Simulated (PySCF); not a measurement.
## AlClF2: single-point calculation

The run: single-point calculation of AlClF2, SMILES [F][Al]([F])[Cl]. Method and program: HF/STO-3G, RHF (PySCF 2.14.0).

The geometry comes from this level: PBE0-D4/def2-TZVP.

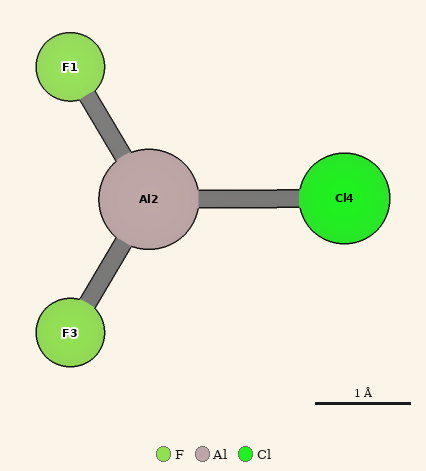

**Figure 1.** The structure as given in the input (ball-and-stick view, seen on its broad side; atoms are numbered from 1 in the order of the input). Sticks mark near contacts.

The input (run.py):
```python
from pyscf import gto

mol = gto.M(
    atom='''
F      1.884435     1.363929     2.172505
Al     0.130920    -0.095904     0.101233
F      0.516821    -3.125267    -0.311162
Cl    -2.532195     1.857242    -1.962594
''',
    verbose=3,
    max_memory=1860,
    unit='bohr',
    charge=0,
    basis='sto-3g',
)

calc0 = mol.RHF()
calc0.conv_tol = 1e-10
calc0.kernel()
if not calc0.converged:
    calc0 = calc0.newton().run(calc0.mo_coeff, calc0.mo_occ)

e_tot = calc0.e_tot
print('Final energy', e_tot)
```

Run on 1 thread of Intel Xeon @ 2.70GHz, 189 GiB of memory available, shared host.

Launch command:
```bash
OMP_NUM_THREADS=1 python run.py
```

The program's output:
```
converged SCF energy = -889.84891662419
Final energy -889.8489166241905
```

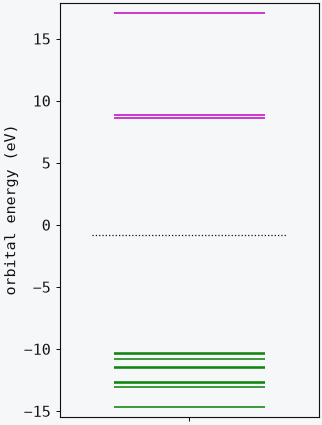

**Figure 2.** Orbital energies near the frontier; the dotted line parts filled from empty levels, and levels within 0.02 eV of each other stand side by side. Highest filled −10.28 eV, lowest empty 8.64 eV, 18.92 eV apart.

Key numbers:

| quantity | value |
| --- | --- |
| outcome | converged |
| total energy | −889.848917 hartree |
| basis functions | 28 |
| HOMO | −10.28 eV |
| LUMO | 8.64 eV |
| dipole moment | 1.93 D |
| wall time | 0.89 s |
| peak memory | 0.12 GiB |
